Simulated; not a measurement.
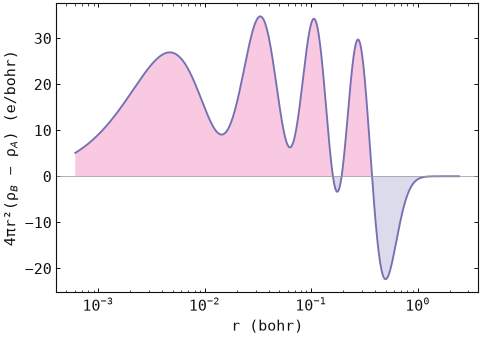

Two nuclei with the same 59 electrons, [Kr] 4d10 4f13, were computed: Bi²⁴⁺; U³³⁺. Level of theory: scalar-relativistic Kohn-Sham, BLYP, spin-unpolarised, spherical densities, point nucleus. Computed with the in-house radial solver.

The plot shows the radial density of run B less that of run A; on the logarithmic r axis, areas aren't charges.

### Assign A and B and describe the change of the density.

A is Bi²⁴⁺; B is U³³⁺. B holds 6.4 electrons more than A where the difference is positive (most at r = 0.033 bohr) and 6.4 electrons fewer where it is negative (most at r = 0.50 bohr), with no net change. The larger nuclear charge draws every shell in.

Two timed runs behind this took 0.17 s of wall time each, on one thread (processor not recorded).
